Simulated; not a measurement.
**V2NOS MXene bilayer (AA) in a perpendicular field**

What dipole does a perpendicular field induce in the V2NOS MXene bilayer (AA)? A positive field points along +c.

Method: plane-wave DFT, PBE-D4, built-in PAW.

### Step 1. Starting point

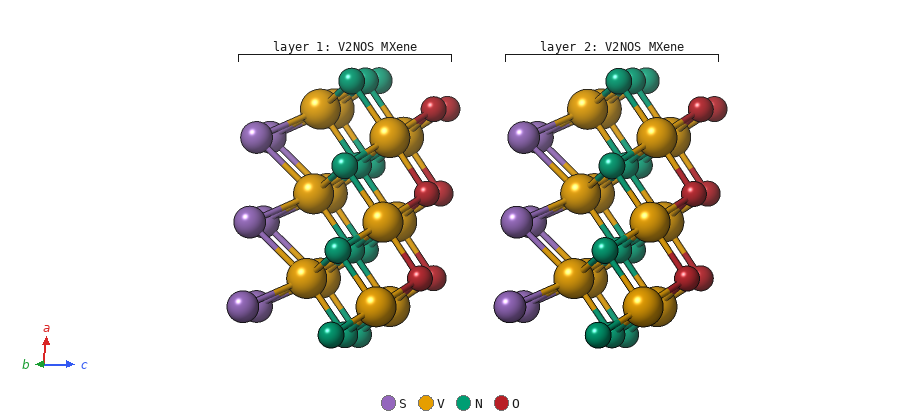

The starting structure, seen from the side, with the c axis across the page (sulfur purple, vanadium orange, nitrogen teal, oxygen red). 3×2×1 cells are drawn. Some periodic images of atoms are drawn too.

The cell holds 10 atoms: 2 S, 4 V, 2 N and 2 O. Its edges and angles: a = 2.941 Å, b = 2.941 Å, c = 57.611 Å, α = 90.0°, β = 90.0°, γ = 120.0°. Regions: layer 1: V2NOS MXene, 5 atoms (1 S, 2 V, 1 N and 1 O); layer 2: V2NOS MXene, 5 atoms (1 S, 2 V, 1 N and 1 O). Vacuum lies along c.

Structure file:

```cif
data_structure
_symmetry_space_group_name_H-M 'P 1'
_symmetry_Int_Tables_number 1
_cell_length_a 2.9407
_cell_length_b 2.9407
_cell_length_c 57.6110
_cell_angle_alpha 90.000
_cell_angle_beta 90.000
_cell_angle_gamma 120.000
_cell_volume 431.44
loop_
_atom_site_label
_atom_site_type_symbol
_atom_site_fract_x
_atom_site_fract_y
_atom_site_fract_z
_atom_site_occupancy
S1 S 0.33333 0.66667 0.38448 1
V2 V 0.66667 0.33333 0.41458 1
N3 N 0.00000 0.00000 0.43472 1
V4 V 0.33333 0.66667 0.45486 1
O5 O 0.66667 0.33333 0.47440 1
S6 S 0.33333 0.66667 0.52560 1
V7 V 0.66667 0.33333 0.55571 1
N8 N 0.00000 0.00000 0.57585 1
V9 V 0.33333 0.66667 0.59599 1
O10 O 0.66667 0.33333 0.61552 1
```

### Step 2. Relaxation

The starting cell is a guess, so the in-plane lattice and the atoms are relaxed first, with the slab cut off from its images along the normal.

input.yaml

```yaml
crystal:
  lattice:
    - [2.940652, 0.0, 0.0]
    - [-1.470326, 2.5466793357, 0.0]
    - [0.0, 0.0, 57.610968129]
  atoms:
    - { symbol: S, position: [0.3333333333, 0.6666666667, 0.3844753997] }
    - { symbol: V, position: [0.6666666667, 0.3333333333, 0.4145793149], spin: 2.0 }
    - { symbol: "N", position: [0.0, 0.0, 0.434719628] }
    - { symbol: V, position: [0.3333333333, 0.6666666667, 0.454859941], spin: 2.0 }
    - { symbol: O, position: [0.6666666667, 0.3333333333, 0.4743972364] }
    - { symbol: S, position: [0.3333333333, 0.6666666667, 0.5256027636] }
    - { symbol: V, position: [0.6666666667, 0.3333333333, 0.5557066788], spin: 2.0 }
    - { symbol: "N", position: [0.0, 0.0, 0.5758469918] }
    - { symbol: V, position: [0.3333333333, 0.6666666667, 0.5959873049], spin: 2.0 }
    - { symbol: O, position: [0.6666666667, 0.3333333333, 0.6155246003] }
  periodic: [true, true, false]
magnetization:
  spin_polarized: true
kpoints:
  mp_grid: { grid: [12, 12, 1] }
hamiltonian:
  xc: pbe
  dispersion: d4
scf:
  occupations: { method: fermi_dirac, width: 0.05 }
  convergence: { dr2_threshold: 1.0e-09 }
relax:
  f_tol: 0.004
  max_steps: 90
  cell: {}
output:
  write_potential: true
  write_density: true
  volumetric_format: npy
```

Command:

```console
> dft run input.yaml --threads 4 --pin off --max-ram 6144MiB --backend cpu --events-out ev --progress --plain --runs-dir out
```

Numbers of over 12 decimals in the logs are rounded to 6 here.

Log:

```text
Warning: relax.cell: scf.convergence.dr2_threshold = 1e-9 eV is looser than the 1.84026081489e-10 eV advised for a relaxation that steers and ends on the stress (1e-10 eV for each atom of the cell: 10, times the square of relax.cell.stress_2d_tol = 0.05 N/m over 23.3 Å (the atoms' height at the walk's start and 5 Å past either face), 2.145e-2 GPa, over a crystal's default 0.05). What an SCF threshold leaves in a stress goes as its square root, and in the free energy as the threshold itself, and one threshold admits the most on a small cell: [figures from the program's tests cut] Set scf.convergence.dr2_threshold to 1.84026081489e-10 eV or tighter. [rest of the remark cut]
Engine: dft, x86_64-unknown-linux-gnu
Pseudopotentials: kind: paw
Pseudopotential: S, paw, valence charge 6, recommended cutoff 420 eV (normal), S.paw
Pseudopotential: V, paw, valence charge 13, recommended cutoff 420 eV (normal), V.paw
Pseudopotential: N, paw, valence charge 5, recommended cutoff 420 eV (normal), N.paw
Pseudopotential: O, paw, valence charge 6, recommended cutoff 420 eV (normal), O.paw
Functional definition: PBE
  parameter kappa = 0.804
  parameter beta = 0.066725
  exchange = pbe_x(kappa = kappa, mu = beta*pi^2/3)
  correlation = pbe_c(beta = beta)
Crystal: 10 atoms, lattice volume = 431.443 Å³
Basis set: ecut = 420 eV, 8305 PW (Γ), exchange–correlation on 40×40×800 points (8 copies of the dense FFT grid, shifted against one another)
Bands: 57, of which v1, the nominal top of the filled ones, is band 43 counted from 1 (42 counted from 0)
Symmetry: 6 space group operations
Space group: P3m1 (ITA 156), of the structure as read, at distance tolerance 7.6e-5 Å
Magnetic group: BNS 156.49 (UNI 1279), of the structure as read, at distance tolerance 7.6e-5 Å
k-points: 19 of 144 (time reversal used)
Non-local potential: S, projectors of the file, l = 0: 2, l = 1: 2, l = 2: 2
Non-local potential: V, projectors of the file, l = 0: 3, l = 1: 2, l = 2: 3, l = 3: 1
Non-local potential: N, projectors of the file, l = 0: 2, l = 1: 2, l = 2: 1
Non-local potential: O, projectors of the file, l = 0: 2, l = 1: 2, l = 2: 1
PAW form: soft (Blöchl's): semilocal exchange-correlation on the pseudo side does not see the compensation charge
PAW one-centre angular grid: S, 110 points (default); XC on 64 Gauss nodes
PAW one-centre angular grid: V, 590 points (default); XC on 64 Gauss nodes
PAW one-centre angular grid: N, 110 points (default); XC on 64 Gauss nodes
PAW one-centre angular grid: O, 110 points (default); XC on 64 Gauss nodes
Initial density: superposition of atomic densities (neutral atoms: chi_scale 0, normalization atom)
Starting moments: Σ|m| = 8 μB on 4 of 10 sites
Initial wavefunctions: pseudopotential atomic-orbital guess
Functional: x = pbe(κ = 0.804, μ = 0.219515), c = pbe(β = 0.066725)
SCF iter   1: F=—  HF=-15374.939182 eV  |F-HF|=—  |Δ(HF+E_count)|=         —  Δρ=5.52e-2 (↑5.52e-2 ↓3.73e-2)  dr2=4.87e1  dr2_m=1.88e0  M=4.398 μB ∫|m|=5.251 μB  β_m=0.30  ethr=3.10e-3  ⟨swp⟩=14.8  Hψ=14570  notcnv=0
Mixer restart at iter 1: flushing history
preconditioner: auto → LDOS  [metal: Δε(μ)=0.008 eV  Ē_g=9.938 eV  σ=0.050 eV  W_gap=0.04  n_scr=38 (ndim 8)  ℏωp=13.1 eV  f_vac=0.710  D(μ)=7.69/eV (n_scr^D=32)]
spin=Collinear: LDOS preconditioning applied to the charge; magnetization (m = ρ↑ − ρ↓) channel mixes plain (no charge-response kernel on spin).
SCF iter   2: F=—  HF=-15369.381204 eV  |F-HF|=—  |Δ(HF+E_count)|=    5.56e0  Δρ=3.73e-2 (↑3.73e-2 ↓2.36e-2)  dr2=1.98e1  dr2_m=1.08e0  M=3.980 μB ∫|m|=5.014 μB  β_m=0.56  ethr=3.10e-3  ⟨swp⟩=3.3  Hψ=4613  notcnv=0  defer=143
SCF iter   3: F=—  HF=-15366.262501 eV  |F-HF|=—  |Δ(HF+E_count)|=    3.12e0  Δρ=9.02e-3 (↑7.35e-3 ↓9.02e-3)  dr2=3.51e-1  dr2_m=1.97e-1  M=2.870 μB ∫|m|=4.119 μB  β_m=0.62  ethr=3.10e-3  ⟨swp⟩=3.9  Hψ=5533  notcnv=0  defer=137
SCF iter   4: F=—  HF=-15366.466558 eV  |F-HF|=—  |Δ(HF+E_count)|=   2.04e-1  Δρ=6.52e-3 (↑6.52e-3 ↓5.49e-3)  dr2=3.32e-2  dr2_m=1.36e-1  M=2.568 μB ∫|m|=3.597 μB  β_m=0.81  ethr=4.09e-4  ⟨swp⟩=4.3  Hψ=5538  notcnv=0  defer=91
SCF iter   5: F=—  HF=-15367.068004 eV  |F-HF|=—  |Δ(HF+E_count)|=         —  Δρ=1.54e-2 (↑1.54e-2 ↓1.38e-2)  dr2=9.64e-2  dr2_m=8.36e-1  M=0.783 μB ∫|m|=1.248 μB  β_m=1.00  ethr=3.86e-5  ⟨swp⟩=3.6  Hψ=5681  notcnv=0  defer=91  κ⁻¹=2.9e-3(r=3)
SCF iter   6: F=—  HF=-15366.865980 eV  |F-HF|=—  |Δ(HF+E_count)|=   2.02e-1  Δρ=2.84e-3 (↑2.84e-3 ↓2.69e-3)  dr2=1.29e-1  dr2_m=2.62e-3  M=0.550 μB ∫|m|=0.977 μB  β_m=0.81  ethr=5.81e-5  ⟨swp⟩=3.9  Hψ=5244  notcnv=0  defer=88
SCF iter   7: F=—  HF=-15366.849369 eV  |F-HF|=—  |Δ(HF+E_count)|=   1.66e-2  Δρ=7.85e-4 (↑7.85e-4 ↓7.37e-4)  dr2=7.92e-3  dr2_m=1.23e-3  M=0.509 μB ∫|m|=0.930 μB  β_m=0.74  ethr=5.81e-5  ⟨swp⟩=4.0  Hψ=5945  notcnv=0  defer=44
SCF iter   8: F=—  HF=-15366.847839 eV  |F-HF|=—  |Δ(HF+E_count)|=   1.53e-3  Δρ=3.97e-4 (↑3.73e-4 ↓3.97e-4)  dr2=1.39e-3  dr2_m=4.86e-4  M=0.497 μB ∫|m|=0.918 μB  β_m=0.87  ethr=9.21e-6  ⟨swp⟩=3.5  Hψ=5372  notcnv=0  defer=40
SCF iter   9: F=—  HF=-15366.848083 eV  |F-HF|=—  |Δ(HF+E_count)|=   2.44e-4  Δρ=3.59e-4 (↑2.44e-4 ↓3.59e-4)  dr2=9.22e-4  dr2_m=2.83e-4  M=0.471 μB ∫|m|=0.882 μB  β_m=0.91  ethr=1.62e-6  ⟨swp⟩=2.9  Hψ=3832  notcnv=0  defer=40
SCF iter  10: F=—  HF=-15366.848048 eV  |F-HF|=—  |Δ(HF+E_count)|=   3.49e-5  Δρ=2.14e-4 (↑2.14e-4 ↓2.06e-4)  dr2=1.29e-4  dr2_m=1.58e-4  M=0.451 μB ∫|m|=0.844 μB  β_m=0.95  ethr=1.07e-6  ⟨swp⟩=3.1  Hψ=3966  notcnv=0  defer=40
SCF iter  11: F=—  HF=-15366.848076 eV  |F-HF|=—  |Δ(HF+E_count)|=   2.79e-5  Δρ=1.54e-4 (↑1.54e-4 ↓1.34e-4)  dr2=1.49e-4  dr2_m=6.53e-5  M=0.436 μB ∫|m|=0.805 μB  β_m=0.98  ethr=1.50e-7  ⟨swp⟩=3.9  Hψ=5157  notcnv=0  defer=40
SCF iter  12: F=—  HF=-15366.848106 eV  |F-HF|=—  |Δ(HF+E_count)|=   2.97e-5  Δρ=9.57e-5 (↑9.57e-5 ↓8.34e-5)  dr2=1.13e-4  dr2_m=1.66e-5  M=0.415 μB ∫|m|=0.748 μB  β_m=0.80  ethr=1.50e-7  ⟨swp⟩=3.7  Hψ=4980  notcnv=0  defer=40
SCF iter  13: F=—  HF=-15366.848080 eV  |F-HF|=—  |Δ(HF+E_count)|=   2.57e-5  Δρ=3.92e-5 (↑3.92e-5 ↓3.50e-5)  dr2=3.82e-6  dr2_m=5.04e-6  M=0.405 μB ∫|m|=0.728 μB  β_m=0.90  ethr=1.31e-7  ⟨swp⟩=3.3  Hψ=4581  notcnv=0  defer=40
SCF iter  14: F=—  HF=-15366.848087 eV  |F-HF|=—  |Δ(HF+E_count)|=   7.08e-6  Δρ=3.28e-5 (↑3.17e-5 ↓3.28e-5)  dr2=2.14e-6  dr2_m=3.90e-6  M=0.401 μB ∫|m|=0.719 μB  β_m=0.95  ethr=4.44e-9  ⟨swp⟩=3.2  Hψ=5043  notcnv=0  defer=40
[...]
relax step   8: F+E_penalty+E_count = -15367.55259761 eV  Δ(F+E_penalty+E_count) = -2.854e-3 eV  max|allowed force component| = 1.120e-3 eV/Å  Δτ_max = 0.0000 Å  P = +0.085 N/m  Ω = 435.236 Å³  fix = [c, alpha, beta]  reactions: c +0.000 N/m  stress off target by 8.53e-2 N/m on what of the cell is left free  SCF on the basis re-selected at this cell (its energy is not comparable with the rows above)  (5 SCF iters)
[...]
relax step   9: F+E_penalty+E_count = -15367.55251944 eV  Δ(F+E_penalty+E_count) = +7.817e-5 eV  max|allowed force component| = 1.552e-3 eV/Å  Δτ_max = 0.0017 Å  P = +0.009 N/m  Ω = 435.359 Å³  energy of the carried Pulay correction = -8.563e-5 eV  fix = [c, alpha, beta]  reactions: c +0.000 N/m  (9 SCF iters, accepted)
iter 1 solved again at ethr=1.25e-7 eV; its pass at ethr=3.10e-3 eV (dr2=1.07e-4 eV) is discarded
SCF iter   1: F=—  HF=-15367.552404 eV  |F-HF|=—  |Δ(HF+E_count)|=         —  Δρ=7.19e-6 (↑7.19e-6 ↓7.18e-6)  dr2=3.22e-8  dr2_m=6.02e-10  M=-0.000 μB ∫|m|=0.001 μB  β_m=0.65  ethr=1.25e-7  ⟨swp⟩=7.2  Hψ=26162  notcnv=0
eigensolver tolerance schedule: the retry pair's looser diagonalisation over-reported the residual by 3335.56 of it (diagonalisation noise at 0.16 of the residual, at the tolerance the schedule requests for it); recorded, not acted on — ethr = c·dr2/N_el stays at c = 1.0e-1
spin=Collinear: LDOS preconditioning applied to the charge; magnetization (m = ρ↑ − ρ↓) channel mixes plain (no charge-response kernel on spin).
SCF iter   2: F=—  HF=-15367.552538 eV  |F-HF|=—  |Δ(HF+E_count)|=   1.33e-4  Δρ=2.65e-6 (↑2.64e-6 ↓2.65e-6)  dr2=1.90e-8  dr2_m=4.20e-10  M=-0.000 μB ∫|m|=0.001 μB  β_m=0.44  ethr=3.74e-11  ⟨swp⟩=6.3  Hψ=8827  notcnv=0
SCF iter   3: F=—  HF=-15367.552554 eV  |F-HF|=—  |Δ(HF+E_count)|=   1.60e-5  Δρ=2.09e-6 (↑2.08e-6 ↓2.09e-6)  dr2=3.28e-9  dr2_m=4.71e-10  M=-0.000 μB ∫|m|=0.001 μB  β_m=0.69  ethr=2.21e-11  ⟨swp⟩=3.3  Hψ=4410  notcnv=0
SCF iter   4: F=-15367.552605 eV  HF=-15367.552604 eV  |F-HF|=1.27e-6  |Δ(HF+E_count)|=   4.99e-5  Δρ=2.81e-7 (↑2.81e-7 ↓2.37e-7)  dr2=6.50e-10  dr2_m=4.90e-11  M=-0.000 μB ∫|m|=0.001 μB  ethr=1.16e-12  ⟨swp⟩=14.9  Hψ=20138  notcnv=0
the starting moments were not kept: the SCF closed with an absolute magnetisation of 5.8e-4 μB, where they sum to 8 μB in size (4 sites). That is at most 0.1 of that sum.
SCF 10 converged in 4 iterations: F = -15367.552605 eV  dr2 = 6.50e-10
relax step  10: F+E_penalty+E_count = -15367.55260483 eV  Δ(F+E_penalty+E_count) = -8.538e-5 eV  max|allowed force component| = 1.555e-3 eV/Å  Δτ_max = 0.0000 Å  P = +0.010 N/m  Ω = 435.359 Å³  fix = [c, alpha, beta]  reactions: c +0.000 N/m  stress off target by 1.01e-2 N/m on what of the cell is left free  SCF on the basis re-selected at this cell (its energy is not comparable with the rows above)  (4 SCF iters)
basis re-selected at this cell: Δ(F+E_penalty+E_count) = -8.538e-5 eV, ΔP = +0.001 N/m vs the last step (what re-selecting the basis moved, of the pressure what is left beyond the Pulay correction that the steps carried, after the strain that the cell walked since its last selection, with what the two solves' SCF thresholds leave and, on support functions, any second-order correction that the steps lacked; it is no m [...]
WARN: The output density's exchange-correlation potential varies sharply where the density is thin. Do not read a vacuum level from v_tot or v_xc, or from such a field of the output density. On a cell that repeats whose density bears no net charge and no dipole along the vacuum's axis use v_es (v_loc + v_h of the components); under efield.dipole_correction with no amplitude use v_es + v_field, which holds any externa [...]
SCF converged after 4 iterations
Magnetization: -0.0004 μB (42.9998 up, 43.0002 down)
Absolute magnetization: 0.0006 μB (∫|ρ↑−ρ↓|, with the PAW one-centre terms)
Spin contamination: 0.0000 ħ² per cell (⟨S²⟩ above its minimum at these occupations)
Per-site moments (μB) at R_I (Å): [(-1.4383345083251377e-6, 0.965303), (7.051630423691026e-6, 0.833043), (5.834012811511387e-7, 0.833043), (-3.0686510525968245e-5, 0.812994), (7.474285848307186e-8, 0.812994), (-1.7543341649682155e-5, 0.965171), (6.545610787979843e-5, 0.833374), (6.2030557285095414e-6, 0.833374), (-0.000315881, 0.809875), (-2.1016962337830913e-7, 0.809875)]
Free energy (F): -15367.552605 eV
Harris-Foulkes:  -15367.552604 eV  (|F-HF|=1.27e-6)
Internal energy: -15367.505134 eV  (E = F + TS)
E sigma→0 (E₀):  -15367.528869 eV
Entropy (-TS):   -0.047471 eV (-4.747 meV/atom)
Fermi energy:    -5.769664 eV
--- Per-component energies (eV) ---
  E_band       = -2328.762064
  E_kinetic    = 2179.877205
  E_local      = -861777.601335  (includes V_loc(G=0)·N_el)
  E_nonlocal   = 53.059300
  E_hartree    = 429651.034161
  E_xc         = -988.536548
  E_vxc        = -1184.152920  (∫ρ·V_xc dr)
  E_paw        = -6216.927792  (= ΣΔE_a)
  E_vpaw       = -902.020762  (= ΣTr[D̂ρ^β])
  E_aug_tail   = 0.006242  (compensation charges beyond the density's cutoff)
  E_ewald      = 421734.494010
  E_disp       = -2.910377  (pairwise vdW)
  E_smearing   = -0.047471  (= −TS)
  E_closure    = -0.000000  (closes the sum)
  Σ components = -15367.552605   (vs F -15367.552605, Δ=0.00e0)
--- Forces (eV/Å), atoms counted from 1 ---
  atom   1  S      0.00000000     0.00000000     0.00004950
  atom   2  V      0.00000000     0.00000000    -0.00058176
  atom   3  N      0.00000000    -0.00000000     0.00016166
  atom   4  V      0.00000000     0.00000000    -0.00098718
  atom   5  O      0.00000000     0.00000000     0.00145208
  atom   6  S      0.00000000     0.00000000     0.00023330
  atom   7  V      0.00000000     0.00000000    -0.00122009
  atom   8  N      0.00000000    -0.00000000     0.00064380
  atom   9  V      0.00000000     0.00000000    -0.00130383
  atom  10  O      0.00000000     0.00000000     0.00155484
  max |Σ_I F_I| component: 2.32e-6 eV/Å
--- 2D stress c σ (N/m, compression-positive) ---
        0.010118       0.000000      -0.000000
        0.000000       0.010118      -0.000000
       -0.000000      -0.000000       0.000000
  P = ½ c Tr σ = 0.0101 N/m
--- Band table (eV; the first three rows and the last of 38) ---
  k-point 0 ↑: bands = [... 39 lower, -6.8549, -6.1634, -6.0668, -6.0668, -6.0374, -6.0198, -6.0198, -5.4250, ... 10 higher]
  k-point 1 ↑: bands = [... 39 lower, -7.0455, -6.5161, -6.4609, -5.8727, -5.8224, -5.7137, -5.6646, -5.3479, ... 10 higher]
  k-point 2 ↑: bands = [... 39 lower, -7.2409, -6.9267, -6.8471, -5.8244, -5.7904, -5.4755, -5.4045, -5.2504, ... 10 higher]
  k-point 18 ↓: bands = [... 39 lower, -9.0801, -6.0053, -5.9154, -5.8267, -5.7931, -5.3899, -5.3255, -4.8891, ... 10 higher]
  the weakly bound empty levels are not read free of the cell's end (no_gap_told)
--- Relaxed structure (8 steps of the walk, 7 accepted, 2 SCFs on fresh bases) ---
  F+E_penalty+E_count = -15367.55260483 eV   max|allowed force component| = 1.555e-3 eV/Å   (the final SCF, on the basis selected at the relaxed cell)
  cell:  # Å, volume = 435.3594 Å³
    - [2.953970, 0, 0]
    - [-1.476985, 2.558213, 0]
    - [0, 0, 57.610968129]
  atoms:
    - { symbol: S, position: [0.333333, 0.666667, 0.392335] }
    - { symbol: V, position: [0.666667, 0.333333, 0.420149] }
    - { symbol: N, position: [6.0931952587047755e-18, 0, 0.438922] }
    - { symbol: V, position: [0.333333, 0.666667, 0.458287] }
    - { symbol: O, position: [0.666667, 0.333333, 0.475433] }
    - { symbol: S, position: [0.333333, 0.666667, 0.524581] }
    - { symbol: V, position: [0.666667, 0.333333, 0.552387] }
    - { symbol: N, position: [-6.758855908779788e-18, 0, 0.571186] }
    - { symbol: V, position: [0.333333, 0.666667, 0.590769] }
    - { symbol: O, position: [0.666667, 0.333333, 0.607651] }
```

It took 8.8 min on 4 threads of Intel Xeon Platinum 8259CL at 2.50GHz (Skylake/Cascade Lake), shared host; peak memory 1.5 GiB; 34 min of CPU time.

Step by step:

```
step  energy less that of the first step (eV)  largest force component (eV/Å)  volume (Å³)
   1                                   0.0000                          2.2431       431.44
   2                                  -0.6239                          0.5303       441.12
   3                                  -0.6965                          0.1524       435.44
   4                                  -0.6967                          0.0930       434.51
   5                                  -0.7013                          0.0400       435.22
   6                                  -0.7016                          0.0034       435.33
   7                                  -0.7017                          0.0011       435.24
  8*                                  -0.7045                          0.0011       435.24
   9                                  -0.7044                          0.0016       435.36
 10*                                  -0.7045                          0.0016       435.36
```

Relaxation steps marked * repeat the geometry before them on a plane-wave basis chosen anew for their cell, so energy and pressure can jump there. Relaxation step 4 was tried and not accepted.

The run keeps the 6 symmetry operations that it works with, so distortions that break them were not tested.

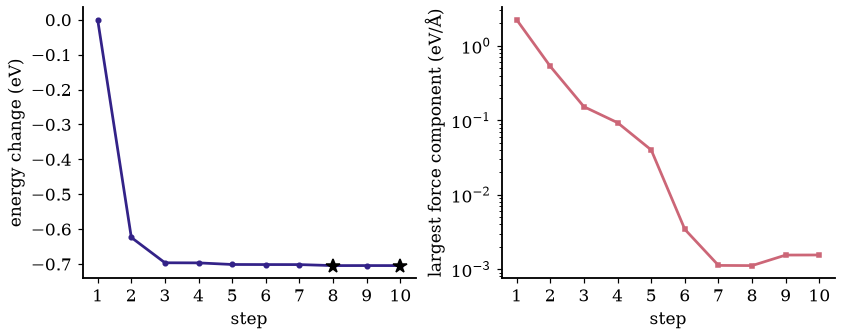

Energy and largest force along the relaxation. Stars mark steps on a basis chosen anew.

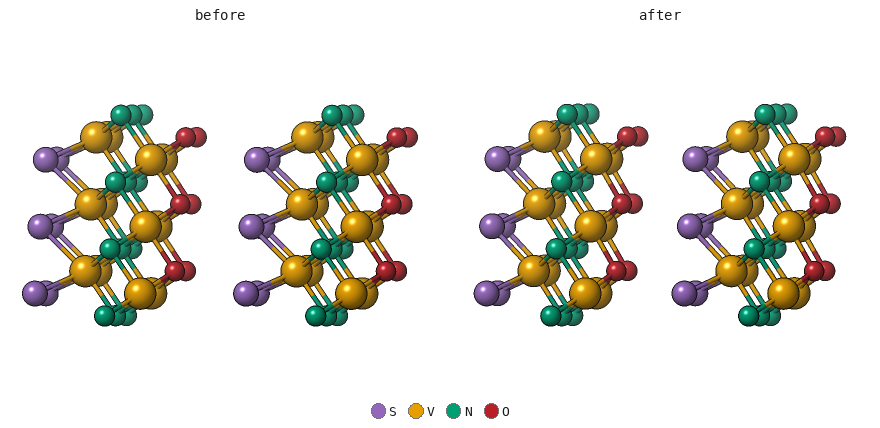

Before and after, at one scale.

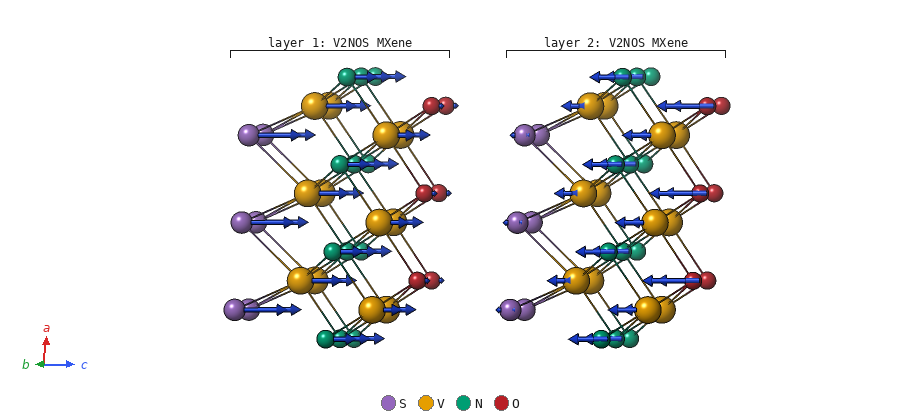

Displacements in the relaxation, exaggerated, measured against the changing cell; the longest in the cell stands for 0.45 Å. 3×2×1 cells are drawn. Some periodic images of atoms are drawn too.

```
cell as run  before  after  change
      a (Å)   2.941  2.954  +0.5 %
      b (Å)   2.941  2.954  +0.5 %
```

The atoms that moved most (Å, along periodic axes as changes of fractional coordinates times the final cell, across vacuum about the mean position):

```
atom     dx     dy      dz  length
 O10  0.000  0.000  -0.454   0.454
  S1  0.000  0.000   0.453   0.453
  V2  0.000  0.000   0.321   0.321
  V9  0.000  0.000  -0.301   0.301
  N8  0.000  0.000  -0.269   0.269
  N3  0.000  0.000   0.242   0.242
  V4  0.000  0.000   0.197   0.197
  V7  0.000  0.000  -0.191   0.191
```

The relaxed structure:

```cif
data_structure
_symmetry_space_group_name_H-M 'P 1'
_symmetry_Int_Tables_number 1
_cell_length_a 2.9540
_cell_length_b 2.9540
_cell_length_c 57.6110
_cell_angle_alpha 90.000
_cell_angle_beta 90.000
_cell_angle_gamma 120.000
_cell_volume 435.36
loop_
_atom_site_label
_atom_site_type_symbol
_atom_site_fract_x
_atom_site_fract_y
_atom_site_fract_z
_atom_site_occupancy
S1 S 0.33333 0.66667 0.39234 1
V2 V 0.66667 0.33333 0.42015 1
N3 N 0.00000 0.00000 0.43892 1
V4 V 0.33333 0.66667 0.45829 1
O5 O 0.66667 0.33333 0.47543 1
S6 S 0.33333 0.66667 0.52458 1
V7 V 0.66667 0.33333 0.55239 1
N8 N 0.00000 0.00000 0.57119 1
V9 V 0.33333 0.66667 0.59077 1
O10 O 0.66667 0.33333 0.60765 1
```

Numbers from this step:

```yaml
energy_at_zero_smearing: -15367.5289 eV
```

The lattice constant a goes from 2.941 to 2.954 Å.

[end of part 1 of 3]

[Logs are printed without paths, hosts, clocks, repeated set-up lines and the standing remarks that a program may print on its own settings, such as how far it seeks lower states.]

[Hosts, paths, dates, database ids (printed as entryN), source tags and the programs' standing remarks are cut or masked in the printed files.]

[Maps of the electrostatic potential energy from the program leave out the sawtooth potential of an applied field or a dipole correction, so their vacuum need not be flat; planar profiles and work functions include it.]
